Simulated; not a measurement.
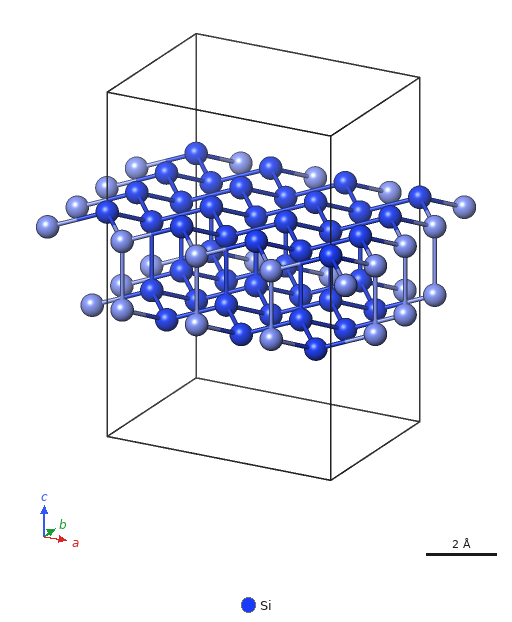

*The structure as given in the input (ball-and-stick view of the 3 × 3 repeat of the cell, with the vacuum cut short, seen slightly off an axis; neighbours outside the cell are drawn fainter). An atom can appear more than once, as a periodic image.*

Near neighbours in the periodic cell (some may lie outside the picture): Si has 4 Si at 1.85 to 2.00 Å; Si has 3 Si at 1.85 Å.

**Run report: Si, single-point calculation**

System: Si (slab, 4 atoms in the cell).
Method: DFT, PBE, dispersion d3bj, plane waves, PAW, no spin polarisation.

Some settings of this run were made unusual or wrong on purpose.

Input file:
```yaml
crystal:
  lattice:
    - [3.07776189, 0.0, 0.0]
    - [-1.53888094, 2.66541998, 0.0]
    - [0.0, 0.0, 14.75575772]
  atoms:
    - { symbol: Si, position: [0.3333333333, 0.6666666667, 0.2796321867] }
    - { symbol: Si, position: [0.6666666667, 0.3333333333, 0.243972561] }
    - { symbol: Si, position: [0.0, 1.0, 0.4507557745] }
    - { symbol: Si, position: [0.3333333333, 0.6666666667, 0.4150843399] }
basis:
  ecutwfc: 420
kpoints:
  mp_grid: { grid: [9, 9, 1] }
hamiltonian:
  xc: pbe
  dispersion: d3bj
scf:
  occupations: { method: gaussian, width: 0.1 }
  max_iter: 50
output:
  forces: true
  eigenvalues: true
efield:
  axis: 3
  dipole_correction: true
  ramp_width: 0.04
```

Launch command:
```bash
dft run input.yaml --threads 4 --pin off --max-ram 12288MiB --backend cpu --events-out ev --progress --plain --runs-dir out
```

The program's output:
```
Engine: dft, aarch64-unknown-linux-gnu
Pseudopotentials: kind: paw
Pseudopotential: Si, paw, valence charge 4, recommended cutoff 420 eV (normal), Si.paw
Functional definition: PBE
  parameter kappa = 0.804
  parameter beta = 0.06672455060314922
  exchange = pbe_x(kappa = kappa, mu = beta*pi^2/3)
  correlation = pbe_c(beta = beta)
Crystal: 4 atoms, lattice volume = 121.049 Å³
Basis set: ecut = 420 eV, 2365 PW (Γ), exchange–correlation on 48×48×200 points (8 copies of the dense FFT grid, shifted against one another)
Bands: 12, of which v1, the nominal top of the filled ones, is band 8 counted from 1 (7 counted from 0)
Symmetry: 6 space group operations
Space group: P3m1 (ITA 156), of the structure as read, at distance tolerance 4.9e-5 Å
k-points: 12 of 81 (time reversal used)
Non-local potential: Si, projectors of the file, l = 0: 2, l = 1: 2, l = 2: 2
PAW form: soft (Blöchl's): semilocal exchange-correlation on the pseudo side does not see the compensation charge
PAW one-centre angular grid: Si, 110 points (default); XC on 64 Gauss nodes
Initial density: superposition of atomic densities (neutral atoms: chi_scale 0, normalization atom), corrected by the library's trained network
Initial wavefunctions: pseudopotential atomic-orbital guess
Functional: x = pbe(κ = 0.804, μ = 0.2195149727645171), c = pbe(β = 0.06672455060314922)
SCF iter   1: F=—  HF=-2528.199325 eV  |F-HF|=—  |Δ(HF+E_count)|=         —  Δρ=4.97e-3  dr2=2.61e-2  ethr=1.77e-3  p=-0.000 e·Å  D=-3.05e-5 V/Å  ΔV_dip=0.00 eV  dr2_dipole=2.26e-8  V_vac-E_F(+/−)=4.23/4.24 eV  ⟨swp⟩=9.8  Hψ=1421  notcnv=0
efield: sawtooth ramp at fractional position 0.8274 (placed from the atoms, in the widest stretch of the axis that holds none; the zero of the levels goes with the place), width 0.0400; the density the first Hamiltonian is built on has a dipole p = -0.000 e·Å; the dipole correction subtracts the counter field D = -3.05e-5 V/Å, which shifts the + side's vacuum level by +0.00 eV against the − side's; the planar-averaged density in the ramp window peaks in size at 2.5e-4 e/Å³
preconditioner: auto → LDOS  [metal: Δε(μ)=0.076 eV  Ē_g=9.234 eV  σ=0.100 eV  W_gap=0.40  n_scr=8 (ndim 8)  ℏωp=13.5 eV  f_vac=0.500  D(μ)=1.89/eV (n_scr^D=6)  β→1.0]
SCF iter   2: F=—  HF=-2528.210614 eV  |F-HF|=—  |Δ(HF+E_count)|=   1.13e-2  Δρ=1.43e-3  dr2=2.15e-3  ethr=1.63e-4  p=0.000 e·Å  D=1.80e-4 V/Å  ΔV_dip=-0.00 eV  dr2_dipole=2.95e-5  V_vac-E_F(+/−)=4.24/4.24 eV  ⟨swp⟩=3.2  Hψ=386  notcnv=0
SCF iter   3: F=—  HF=-2528.210860 eV  |F-HF|=—  |Δ(HF+E_count)|=   2.47e-4  Δρ=5.40e-4  dr2=6.11e-4  ethr=1.34e-5  p=-0.000 e·Å  D=-2.35e-4 V/Å  ΔV_dip=0.00 eV  dr2_dipole=1.44e-5  V_vac-E_F(+/−)=4.27/4.27 eV  ⟨swp⟩=2.4  Hψ=287  notcnv=0
SCF iter   4: F=—  HF=-2528.210772 eV  |F-HF|=—  |Δ(HF+E_count)|=   8.84e-5  Δρ=1.96e-4  dr2=6.61e-5  ethr=3.82e-6  p=0.000 e·Å  D=1.04e-4 V/Å  ΔV_dip=-0.00 eV  dr2_dipole=4.15e-6  V_vac-E_F(+/−)=4.27/4.27 eV  ⟨swp⟩=2.7  Hψ=249  notcnv=0
SCF iter   5: F=—  HF=-2528.210757 eV  |F-HF|=—  |Δ(HF+E_count)|=   1.47e-5  Δρ=6.20e-5  dr2=8.04e-6  ethr=4.13e-7  p=-0.000 e·Å  D=-1.40e-4 V/Å  ΔV_dip=0.00 eV  dr2_dipole=1.99e-6  V_vac-E_F(+/−)=4.27/4.27 eV  ⟨swp⟩=2.7  Hψ=245  notcnv=0
SCF iter   6: F=—  HF=-2528.210757 eV  |F-HF|=—  |Δ(HF+E_count)|=   3.05e-7  Δρ=1.82e-5  dr2=1.07e-6  ethr=5.03e-8  p=0.000 e·Å  D=1.17e-5 V/Å  ΔV_dip=-0.00 eV  dr2_dipole=2.64e-7  V_vac-E_F(+/−)=4.27/4.27 eV  ⟨swp⟩=2.3  Hψ=241  notcnv=0
SCF iter   7: F=-2528.210757 eV  HF=-2528.210757 eV  |F-HF|=6.55e-9  |Δ(HF+E_count)|=   5.03e-8  Δρ=4.81e-6  dr2=6.15e-8  ethr=6.25e-10  p=-0.000 e·Å  D=-1.62e-5 V/Å  ΔV_dip=0.00 eV  dr2_dipole=9.87e-9  V_vac-E_F(+/−)=4.27/4.27 eV  ⟨swp⟩=8.1  Hψ=1031  notcnv=0
SCF 1 converged in 7 iterations: F = -2528.210757 eV  dr2 = 6.15e-8
  greatest PAW one-centre occupation: 0.778 electrons in one spin orbital (limit 2), on the Si atom at site 0 (counted from 0), in its partial waves of l = 0
```

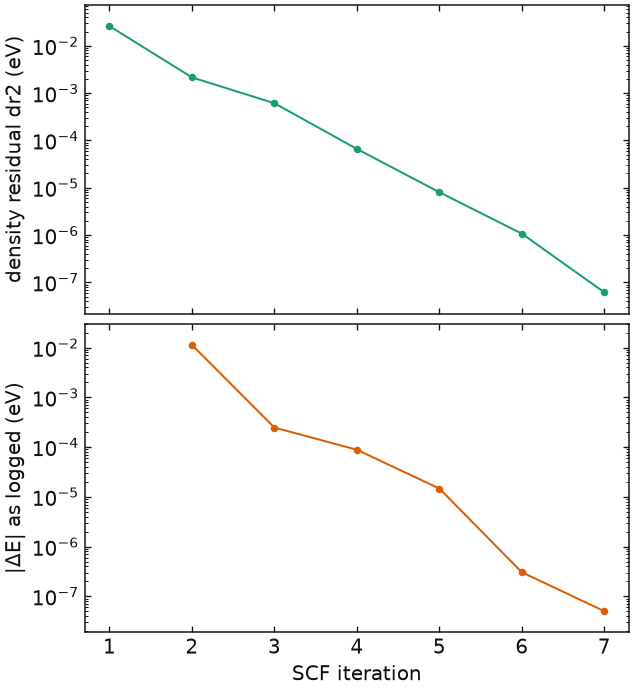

*Convergence of the self-consistent field: density residual dr2 and size of the energy change against the SCF iteration.*

The residual falls at every step.

```
SCF converged after 7 iterations
Free energy (F): -2528.210757 eV
Harris-Foulkes:  -2528.210757 eV  (|F-HF|=6.55e-9)
Internal energy: -2528.201635 eV  (E = F + TS)
E sigma→0 (E₀):  -2528.206196 eV
Entropy (-TS):   -0.009123 eV (-2.281 meV/atom)
Fermi energy:    2.323596 eV
Dipole field:    D = -0.000188 V/Å  (p = -0.000126 e·Å, saw-weighted, corrected)
Work function:   Φ+ = 4.2667 eV   Φ− = 4.2640 eV
Levels:          The Fermi level and band energies are counted from a zero that moves with the ramp; work functions are not
--- Per-component energies (eV) ---
  E_band       = -64.688943
  E_kinetic    = 209.693323
  E_local      = -3165.583980  (includes V_loc(G=0)·N_el)
  E_nonlocal   = 134.913101
  E_hartree    = 1490.995972
  E_xc         = -240.965629
  E_vxc        = -212.265002  (∫ρ·V_xc dr)
  E_paw        = -2056.180635  (= ΣΔE_a)
  E_vpaw       = -13.428457  (= ΣTr[D̂ρ^β])
  E_aug_tail   = 0.000028  (compensation charges beyond the density's cutoff)
  E_efield     = 0.000000  (sawtooth field / dipole correction)
  E_vefield    = -0.000000  (∫n·V_field dr)
  E_ewald      = 1100.396051
  E_disp       = -1.469865  (pairwise vdW)
  E_smearing   = -0.009123  (= −TS)
  E_closure    = 0.000000  (closes the sum)
  Σ components = -2528.210757   (vs F -2528.210757, Δ=0.00e0)
--- Forces (eV/Å), atoms counted from 1 ---
  atom   1  Si    -0.00000000     0.00000000     1.94684931
  atom   2  Si     0.00000000    -0.00000000    -9.67114522
  atom   3  Si    -0.00000000     0.00000000     9.67200522
  atom   4  Si     0.00000000    -0.00000000    -1.94761427
  max |Σ_I F_I| component: 9.50e-5 eV/Å
--- Band table (eV; the first three rows and the last of 12) ---
  k-point 0: bands = ["-13.8192", "-11.3753", "-5.5468", "-0.4715", "1.8575", "1.8575", "2.7296", "2.7296", "3.5102", "6.0094", "6.0094", "6.2195"]
  k-point 1: bands = ["-13.5769", "-11.1352", "-5.3266", "-0.2780", "0.2370", "1.1259", "1.7205", "2.4395", "3.6506", "5.2964", "6.4345", "6.5383"]
  k-point 2: bands = ["-12.8553", "-10.4218", "-4.6917", "-2.5101", "-0.6704", "0.1017", "0.4785", "1.6447", "3.3699", "4.6720", "6.1282", "6.4718"]
  k-point 11: bands = ["-8.4111", "-7.0716", "-7.0714", "-5.6186", "-4.3998", "-4.3996", "-1.0815", "1.5638", "1.5640", "6.2995", "6.2998", "6.3786"]
```

What the run reported:

| quantity | value |
| --- | --- |
| outcome | converged |
| electrons treated | 16 |
| free energy | −2528.2108 eV |
| Fermi energy | 2.324 eV |
| gap on the k-point mesh | none (metallic) |
| largest force (length of the vector) | 9.672 eV/Å |
| hardware | 4 threads of Arm Neoverse V1, 24 GiB of memory available, shared host |
| wall time | 0.84 s (CPU time 2.8 s) |
| peak memory | 0.31 GiB |

What went wrong:

The input was spoiled on purpose: a lattice far too small (`crystal.lattice`). The atoms are squeezed together and the pressure is enormous. The run converged all the same; its numbers are those of the faulty input and shouldn't be used.
